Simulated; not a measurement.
**C4H9BeCl (SMILES CC(C)[CH2][Be][Cl]): density, localisation and related maps**

The calculation's input:

```
crystal:
  periodic: [false, false, false]
  atoms:
    - symbol: C
      position_ang: [-1.357000, 1.844174, -2.370689]
    - symbol: C
      position_ang: [-1.742128, 1.879920, -0.873128]
    - symbol: C
      position_ang: [-0.682148, 2.614767, -0.044974]
    - symbol: C
      position_ang: [-1.985337, 0.471367, -0.321267]
    - symbol: Be
      position_ang: [-1.080786, 3.321121, -3.102827]
    - symbol: Cl
      position_ang: [-0.796684, 4.924922, -3.912699]
    - symbol: H
      position_ang: [-0.444315, 1.222486, -2.487089]
    - symbol: H
      position_ang: [-2.137522, 1.301920, -2.940547]
    - symbol: H
      position_ang: [-2.689709, 2.443230, -0.777333]
    - symbol: H
      position_ang: [-0.952267, 2.651703, 1.022676]
    - symbol: H
      position_ang: [-0.546134, 3.655646, -0.387199]
    - symbol: H
      position_ang: [0.295608, 2.108857, -0.124195]
    - symbol: H
      position_ang: [-2.296043, 0.496246, 0.736475]
    - symbol: H
      position_ang: [-1.065022, -0.134427, -0.386893]
    - symbol: H
      position_ang: [-2.768836, -0.052065, -0.892204]
basis:
  gaussian: {orbitals: def2-SVPD}
output: {forces: true, orbitals: {seedname: orbitals}}
hamiltonian: {xc: pbe0}
```

Run with:

```sh
dft run input.yaml --threads 2 --pin off --max-ram 4350MiB --events-out events.jsonl --progress --plain --runs-dir runs
```

Geometry: B3LYP-D3(BJ)/def2-SVP.

The calculation used isolated molecule in a Gaussian basis; Kohn-Sham density functional theory, functional PBE0.

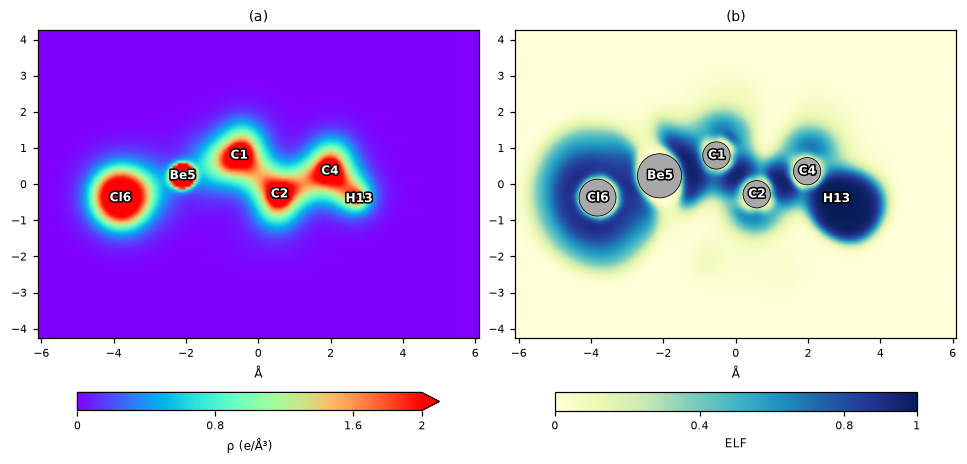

Figure 1. (a) total electron density; (b) ELF on the plane of atoms C2, C4 and H13. Grey discs cover the atomic cores in the ELF map.

Interpret the plot.

Answer. The plane passes through C, Be, Cl and H nuclei.
C–C (1.53 Å): the density is about 1.6 e/Å³ at the midpoint; the ELF peaks at about 0.95 between the atoms: a covalent bond.
C–Be (1.67 Å): ρ at the midpoint is about 1 e/Å³; the ELF peaks at about 0.95 between the atoms, as expected for a shared but strongly polarised pair.
Be–Cl (1.82 Å): ρ is about 1 e/Å³ halfway; the ELF peaks at about 0.90 in the valence shell of Cl, 0.9 Å from its nucleus, and is about 0.90 at the midpoint.
C–H (1.10 Å): the density is about 1.9 e/Å³ at the midpoint; the ELF climbs to about 1 towards the hydrogen, as it does in any bond to H: an ordinary covalent bond to hydrogen.
The ELF also peaks beside Cl6, away from the bonds: lone-pair regions.

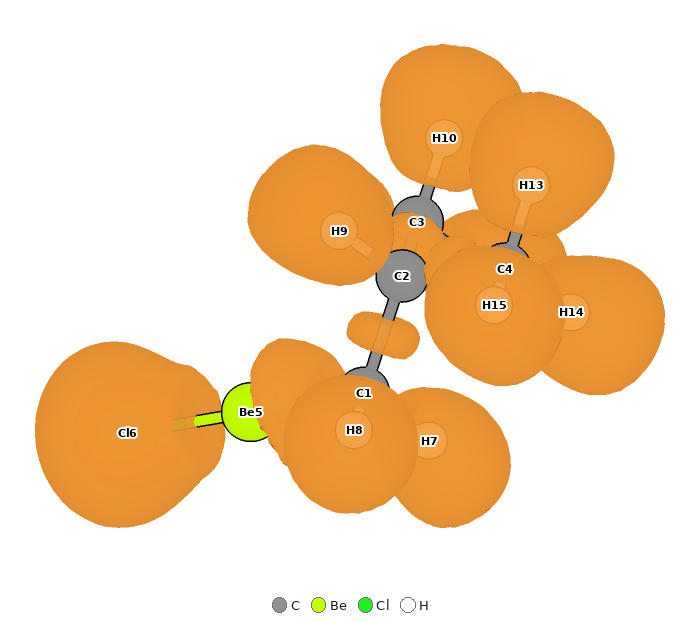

Figure 2. Isosurface of the ELF at 0.8 (orange), seen at an oblique angle. Core shells and regions of very low density are left out.

What do the ELF domains correspond to?

Answer. At this value the surface marks out one region between bonded Be–C atoms (shared pairs), three regions between bonded C–C atoms (shared pairs), nine regions around hydrogen nuclei and one region wrapped around Cl (its valence shell).

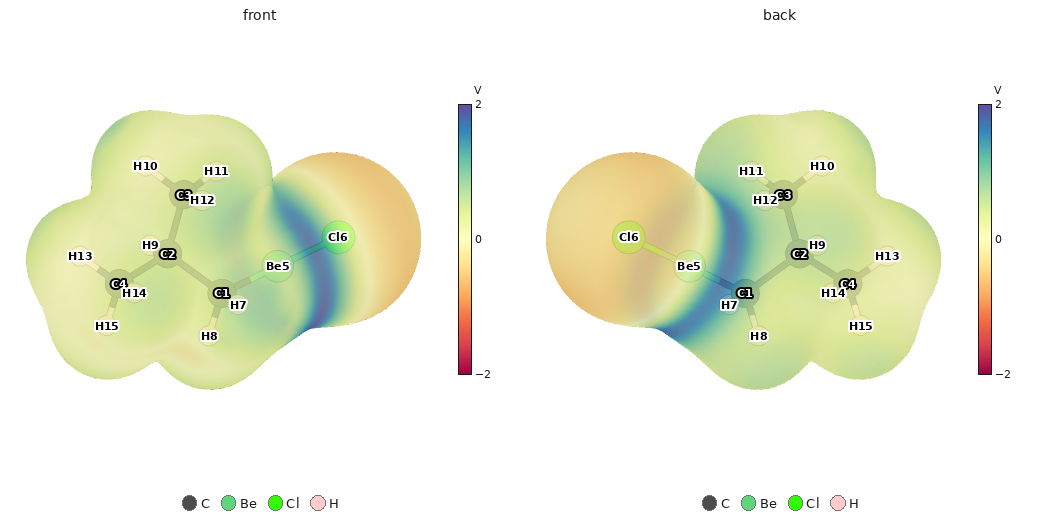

Figure 3. The molecular electrostatic potential painted on the density surface at 0.002 e/bohr³, seen from the front and from behind; the colour scale runs from red (negative) to blue (positive).

Describe the electrostatic potential map.

Answer. The most negative region (about −0.5 V) lies over Cl6, the most positive (about +1.8 V) over Be5.

What dipole moment does the calculation give?

Answer. Its dipole moment is 1.41 D.

Run time: the run behind this (15 atoms in its input) took 8.7 s on 2 threads of Arm Neoverse V1. The host was shared, and the program was a development build.
